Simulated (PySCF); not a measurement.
# Geometry relaxation, with input and output: C₄H₉ClSi

System: C₄H₉ClSi.
Method: PBE0-D3(BJ)/def2-SVP geometry optimisation from a GFN2-xTB Hessian, gas phase (PySCF 2.14.0).

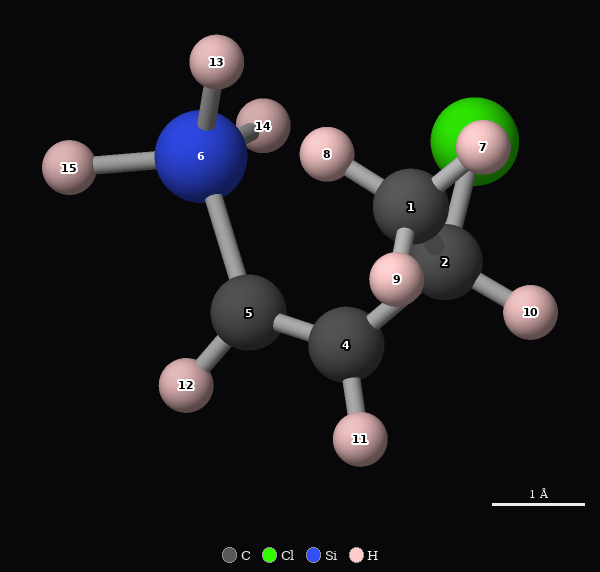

**Figure 1.** The structure as given in the input (ball-and-stick view, seen at a tilt; atoms are numbered from 1 in the order of the input). Bond lengths as drawn: C–C 1.33 to 1.52 Å, C–Cl 1.79 Å, C–H 1.08 to 1.09 Å, C–Si 1.89 Å and H–Si 1.46 to 1.47 Å.

Results in brief:

| quantity | value |
| --- | --- |
| outcome | converged |
| total energy | −906.701727 hartree |
| hardware | 1 CPU thread, shared host |
| wall time | 3.6 min |
| peak memory | 0.72 GiB |

Input file:
```
{"job": {"kind": "geom", "xc": "PBE0", "basis": "def2-SVP", "d3": "d3bj", "grid": 1, "maxiter": 40}, "charge": 0, "multiplicity": 1}
C     -1.784298     0.744248    -0.378968
C     -1.215728    -0.500384     0.290424
Cl    -0.623255    -0.066275     1.924511
C     -0.123297    -1.115865    -0.527782
C      1.160144    -0.786722    -0.515946
Si     2.053534     0.511333     0.525946
H     -2.577615     1.175313     0.226919
H     -1.000928     1.484822    -0.517707
H     -2.189512     0.477542    -1.353384
H     -2.012100    -1.231171     0.457972
H     -0.487261    -1.884989    -1.202158
H      1.798781    -1.330789    -1.201263
H      1.315141     1.772249     0.602025
H      2.378540    -0.018302     1.848188
H      3.303439     0.776979    -0.200689
```

The first line tells a small driver script what to run in PySCF; the rest is the geometry in Å.

Launched with:
```bash
OMP_NUM_THREADS=1 python <driver script> task.json out
```

What the program printed:
```
step      E/eV     max force
  0    -24672.52874   0.7456
  1    -24672.60303   0.1178
  2    -24672.60585   0.1006
  3    -24672.60699   0.0440
  4    -24672.60778   0.0347
  5    -24672.60821   0.1011
  6    -24672.60919   0.0564
  7    -24672.61030   0.0560
  8    -24672.61021   0.0406
  9    -24672.61069   0.0143
```

Trajectory as extended XYZ (Å, eV, eV/Å), 10 frames, from step=0 to step=9:
```
15
Properties=species:S:1:pos:R:3:forces:R:3 step=0 energy=-24672.52874
C    -1.7843    0.7442   -0.3790    0.0600  -0.4610   0.2580
C    -1.2157   -0.5004    0.2904    0.0220   0.3870  -0.2270
Cl   -0.6233   -0.0663    1.9245   -0.1350   0.0120   0.3930
C    -0.1233   -1.1159   -0.5278   -0.5880  -0.0450   0.2590
C     1.1601   -0.7867   -0.5159    0.5450   0.4010   0.2920
Si    2.0535    0.5113    0.5259   -0.3130  -0.4790  -0.4780
H    -2.5776    1.1753    0.2269   -0.3210   0.1740   0.2100
H    -1.0009    1.4848   -0.5177    0.2980   0.2850  -0.0680
H    -2.1895    0.4775   -1.3534   -0.1620  -0.0690  -0.4050
H    -2.0121   -1.2312    0.4580   -0.1180  -0.1410   0.0540
H    -0.4873   -1.8850   -1.2022   -0.0680  -0.3130  -0.3530
H     1.7988   -1.3308   -1.2013    0.2820  -0.2390  -0.3580
H     1.3151    1.7722    0.6020   -0.2210   0.4970   0.0940
H     2.3785   -0.0183    1.8482    0.2130  -0.1140   0.5540
H     3.3034    0.7770   -0.2007    0.5050   0.1050  -0.2250
15
Properties=species:S:1:pos:R:3:forces:R:3 step=1 energy=-24672.60303
C    -1.8536    0.7267   -0.3853   -0.0150   0.0590   0.0020
C    -1.2356   -0.4824    0.2957   -0.0710  -0.0030   0.0940
Cl   -0.7081   -0.0246    1.9657    0.0110  -0.0190  -0.1070
C    -0.1236   -1.0841   -0.5130   -0.0350  -0.0130  -0.0050
C     1.1786   -0.7769   -0.5084    0.1080  -0.0050   0.0050
Si    2.1337    0.4850    0.5150   -0.0610  -0.0200   0.0260
H    -2.7087    1.1114    0.1919    0.0550  -0.0330  -0.0270
H    -1.1045    1.5277   -0.4888   -0.0510  -0.0510  -0.0100
H    -2.2048    0.4478   -1.3921    0.0090   0.0150   0.0250
H    -2.0066   -1.2511    0.4609    0.0370   0.0360  -0.0020
H    -0.4835   -1.8383   -1.2273    0.0050   0.0120   0.0040
H     1.7917   -1.3324   -1.2312   -0.0120   0.0250   0.0200
H     1.4324    1.7963    0.6196    0.0000   0.0370  -0.0260
H     2.4629   -0.0034    1.8842    0.0220  -0.0440   0.0210
H     3.4252    0.7063   -0.2091   -0.0020   0.0040  -0.0210
15
Properties=species:S:1:pos:R:3:forces:R:3 step=2 energy=-24672.60585
C    -1.8950    0.7104   -0.4000    0.0960  -0.0270   0.0130
C    -1.2307   -0.4693    0.2973   -0.0560   0.0050  -0.0510
Cl   -0.6770    0.0360    1.9385   -0.0060   0.0010  -0.0210
C    -0.1187   -1.0584   -0.5232   -0.0030  -0.0160  -0.0300
C     1.1885   -0.7662   -0.5021   -0.0370  -0.0160  -0.0170
Si    2.1518    0.4682    0.5463    0.0370   0.0430  -0.0400
H    -2.7240    1.1053    0.2017   -0.0330   0.0020   0.0310
H    -1.1614    1.5142   -0.5678   -0.0360  -0.0400   0.0140
H    -2.2907    0.3957   -1.3782    0.0130  -0.0180  -0.0020
H    -1.9780   -1.2550    0.4937    0.0440   0.0520  -0.0080
H    -0.4842   -1.7884   -1.2626    0.0250   0.0510   0.0560
H     1.7987   -1.3074   -1.2383   -0.0140   0.0230   0.0280
H     1.4857    1.8036    0.6428    0.0270  -0.0590   0.0130
H     2.4789   -0.0529    1.9064   -0.0160   0.0120  -0.0020
H     3.4517    0.6721   -0.1766   -0.0410  -0.0130   0.0170
15
Properties=species:S:1:pos:R:3:forces:R:3 step=3 energy=-24672.60699
C    -1.9075    0.7053   -0.4032    0.0080  -0.0170   0.0180
C    -1.2308   -0.4632    0.2984   -0.0090   0.0220  -0.0370
Cl   -0.6710    0.0586    1.9313   -0.0130   0.0020   0.0040
C    -0.1189   -1.0493   -0.5234    0.0070   0.0100   0.0010
C     1.1887   -0.7605   -0.5018   -0.0300   0.0050   0.0000
Si    2.1632    0.4633    0.5487    0.0060   0.0170  -0.0220
H    -2.7536    1.0832    0.1896    0.0280  -0.0170  -0.0100
H    -1.1870    1.5226   -0.5593   -0.0280  -0.0320   0.0010
H    -2.2844    0.3829   -1.3873    0.0120   0.0050   0.0190
H    -1.9701   -1.2523    0.5044    0.0170   0.0180  -0.0030
H    -0.4854   -1.7756   -1.2633    0.0060   0.0120   0.0100
H     1.7967   -1.3001   -1.2398   -0.0030   0.0040   0.0050
H     1.5102    1.8030    0.6530    0.0210  -0.0360   0.0050
H     2.4835   -0.0650    1.9079   -0.0060   0.0110  -0.0080
H     3.4619    0.6549   -0.1770   -0.0170  -0.0060   0.0150
15
Properties=species:S:1:pos:R:3:forces:R:3 step=4 energy=-24672.60778
C    -1.9373    0.6905   -0.4097   -0.0030  -0.0180   0.0020
C    -1.2288   -0.4531    0.3000   -0.0040   0.0250  -0.0020
Cl   -0.6640    0.1038    1.9199   -0.0120  -0.0070  -0.0170
C    -0.1165   -1.0265   -0.5277   -0.0070   0.0180   0.0120
C     1.1918   -0.7442   -0.5050    0.0280   0.0140   0.0100
Si    2.1877    0.4524    0.5579   -0.0200  -0.0150   0.0070
H    -2.7849    1.0569    0.1877    0.0220  -0.0070  -0.0110
H    -1.2360    1.5204   -0.5840   -0.0250  -0.0240   0.0020
H    -2.3177    0.3471   -1.3856    0.0140   0.0100   0.0280
H    -1.9491   -1.2547    0.5245    0.0140   0.0140  -0.0020
H    -0.4860   -1.7397   -1.2776   -0.0050  -0.0090  -0.0110
H     1.7935   -1.2768   -1.2529   -0.0030  -0.0030  -0.0030
H     1.5654    1.8047    0.6620    0.0170  -0.0020  -0.0050
H     2.4788   -0.0831    1.9214   -0.0010   0.0040  -0.0170
H     3.4986    0.6102   -0.1527   -0.0160   0.0010   0.0070
15
Properties=species:S:1:pos:R:3:forces:R:3 step=5 energy=-24672.60821
C    -1.9927    0.6635   -0.4211    0.0340  -0.0050   0.0000
C    -1.2230   -0.4332    0.3031   -0.0610   0.0200   0.0090
Cl   -0.6456    0.1868    1.8961   -0.0260  -0.0170  -0.0570
C    -0.1113   -0.9845   -0.5375   -0.0130   0.0010  -0.0080
C     1.2003   -0.7189   -0.5085    0.0360   0.0160   0.0010
Si    2.2267    0.4303    0.5792   -0.0060   0.0080   0.0070
H    -2.8441    1.0092    0.1837    0.0350  -0.0080  -0.0130
H    -1.3282    1.5183   -0.6284   -0.0640  -0.0770   0.0140
H    -2.3782    0.2809   -1.3816    0.0340   0.0200   0.0610
H    -1.9078   -1.2581    0.5631    0.0510   0.0640  -0.0150
H    -0.4889   -1.6715   -1.3092    0.0070   0.0060   0.0140
H     1.7902   -1.2390   -1.2750   -0.0020   0.0060   0.0080
H     1.6693    1.8135    0.6750    0.0190  -0.0410  -0.0070
H     2.4712   -0.1200    1.9468   -0.0060   0.0110  -0.0320
H     3.5576    0.5306   -0.1077   -0.0390  -0.0050   0.0180
15
Properties=species:S:1:pos:R:3:forces:R:3 step=6 energy=-24672.60919
C    -2.0203    0.6458   -0.4251   -0.0030   0.0160  -0.0490
C    -1.2205   -0.4208    0.3000    0.0250  -0.0190   0.0410
Cl   -0.6439    0.2285    1.8781    0.0100   0.0080  -0.0080
C    -0.1078   -0.9583   -0.5448    0.0140  -0.0140  -0.0040
C     1.2053   -0.7015   -0.5105   -0.0110   0.0120   0.0040
Si    2.2444    0.4185    0.5906    0.0050   0.0240   0.0320
H    -2.8590    0.9879    0.1944   -0.0440   0.0320   0.0150
H    -1.3755    1.5027   -0.6644   -0.0020   0.0320   0.0050
H    -2.4215    0.2428   -1.3686    0.0060  -0.0130   0.0130
H    -1.8833   -1.2546    0.5759   -0.0060  -0.0250   0.0060
H    -0.4862   -1.6335   -1.3249   -0.0070  -0.0180  -0.0210
H     1.7903   -1.2156   -1.2834    0.0180  -0.0060  -0.0160
H     1.7329    1.8177    0.6843   -0.0190  -0.0160  -0.0090
H     2.4599   -0.1363    1.9598    0.0000  -0.0040  -0.0120
H     3.5808    0.4847   -0.0832    0.0150  -0.0070   0.0020
15
Properties=species:S:1:pos:R:3:forces:R:3 step=7 energy=-24672.61030
C    -2.0540    0.6303   -0.4287    0.0550   0.0100  -0.0030
C    -1.2139   -0.4068    0.3022   -0.0490  -0.0050   0.0020
Cl   -0.6286    0.2809    1.8604   -0.0070   0.0030  -0.0240
C    -0.1028   -0.9316   -0.5534   -0.0010  -0.0120  -0.0160
C     1.2127   -0.6862   -0.5157    0.0010  -0.0090  -0.0070
Si    2.2665    0.4041    0.6035    0.0370  -0.0100  -0.0020
H    -2.8982    0.9568    0.1939   -0.0060   0.0080   0.0090
H    -1.4367    1.5054   -0.6839   -0.0340  -0.0360   0.0140
H    -2.4530    0.2032   -1.3627    0.0160  -0.0040   0.0180
H    -1.8528   -1.2545    0.6004    0.0290   0.0340  -0.0100
H    -0.4874   -1.5912   -1.3458    0.0100   0.0080   0.0120
H     1.7915   -1.1924   -1.2994    0.0050   0.0050   0.0030
H     1.7860    1.8147    0.6757   -0.0020  -0.0020   0.0130
H     2.4461   -0.1550    1.9770   -0.0100   0.0140  -0.0240
H     3.6203    0.4302   -0.0455   -0.0430  -0.0040   0.0170
15
Properties=species:S:1:pos:R:3:forces:R:3 step=8 energy=-24672.61021
C    -2.0391    0.6376   -0.4263   -0.0050  -0.0030   0.0220
C    -1.2137   -0.4102    0.3031   -0.0130   0.0030  -0.0060
Cl   -0.6293    0.2666    1.8654    0.0020  -0.0020   0.0020
C    -0.1042   -0.9434   -0.5509    0.0000   0.0020  -0.0040
C     1.2105   -0.6942   -0.5162   -0.0030  -0.0120  -0.0050
Si    2.2552    0.4083    0.5981    0.0040  -0.0180  -0.0070
H    -2.8886    0.9667    0.1890    0.0110  -0.0140  -0.0010
H    -1.4158    1.5103   -0.6671    0.0080   0.0040  -0.0110
H    -2.4285    0.2180   -1.3665   -0.0100   0.0020  -0.0150
H    -1.8610   -1.2517    0.5950   -0.0010  -0.0010   0.0020
H    -0.4886   -1.6096   -1.3373    0.0020   0.0040   0.0050
H     1.7929   -1.2034   -1.2954   -0.0030   0.0020   0.0040
H     1.7550    1.8092    0.6783   -0.0090   0.0390   0.0070
H     2.4501   -0.1496    1.9675   -0.0030  -0.0070   0.0150
H     3.6007    0.4534   -0.0584    0.0190   0.0010  -0.0090
15
Properties=species:S:1:pos:R:3:forces:R:3 step=9 energy=-24672.61069
C    -2.0521    0.6304   -0.4291    0.0060  -0.0070  -0.0020
C    -1.2130   -0.4056    0.3021   -0.0050   0.0040  -0.0040
Cl   -0.6255    0.2866    1.8571   -0.0060  -0.0040  -0.0110
C    -0.1030   -0.9333   -0.5542   -0.0030   0.0050   0.0070
C     1.2121   -0.6867   -0.5177    0.0060   0.0070   0.0030
Si    2.2640    0.4038    0.6030   -0.0040   0.0110   0.0050
H    -2.8967    0.9578    0.1931   -0.0010   0.0010   0.0010
H    -1.4367    1.5053   -0.6848   -0.0060  -0.0100   0.0020
H    -2.4500    0.2008   -1.3622    0.0050   0.0040   0.0090
H    -1.8510   -1.2517    0.6028    0.0060   0.0100   0.0000
H    -0.4875   -1.5951   -1.3438   -0.0030  -0.0040  -0.0050
H     1.7930   -1.1927   -1.3000    0.0000   0.0000   0.0000
H     1.7835    1.8145    0.6872    0.0000  -0.0140  -0.0030
H     2.4449   -0.1596    1.9731   -0.0010  -0.0010  -0.0020
H     3.6135    0.4333   -0.0483    0.0050   0.0000  -0.0010
```

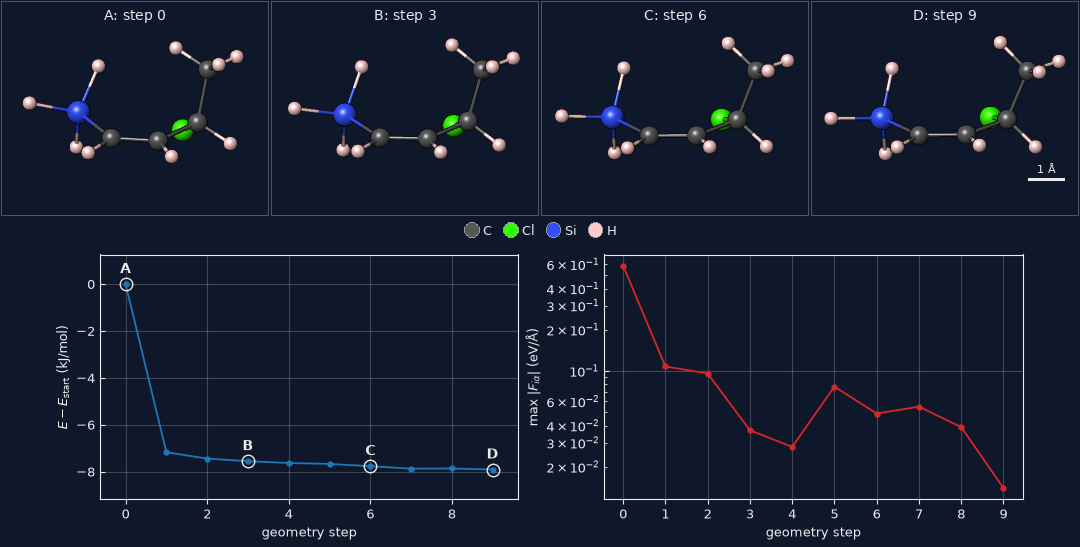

**Figure 2.** Frames of the relaxation (ball-and-stick view, seen at a tilt) above the curves, on which the letters mark them (steps are counted from 0).

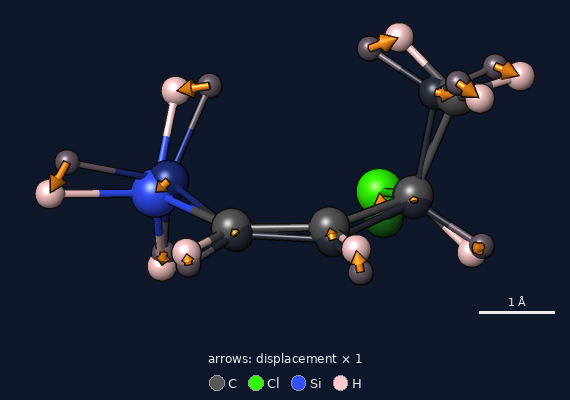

**Figure 3.** Start (faint) and end (solid) with the displacements as orange arrows, at true length (ball-and-stick view, seen at a tilt). The two geometries are laid on each other by the best rigid fit. The largest move after the best rigid fit is that of H15, 0.49 Å. By element the largest moves are H 0.49 Å, Cl 0.36 Å, C 0.29 Å, Si 0.25 Å. Among the contacts that change: Si6–H13 1.463 → 1.493 Å, Si6–H15 1.470 → 1.499 Å, C5–H12 1.083 → 1.098 Å, C4–C5 1.325 → 1.339 Å. Among the angles that change: C2–C4–C5 126.8° → 130.4°, C4–C5–Si6 129.3° → 132.2°, C5–Si6–H14 110.8° → 113.3°. The energy falls by 7.91 kJ/mol in 9 geometry steps. Largest force component: 0.59 eV/Å at the start, 0.014 eV/Å at the end. (Atoms are counted from 1 in the order of the input.)

Hardware: one thread of Intel Xeon at 2.5 GHz. The machine was shared with other jobs.
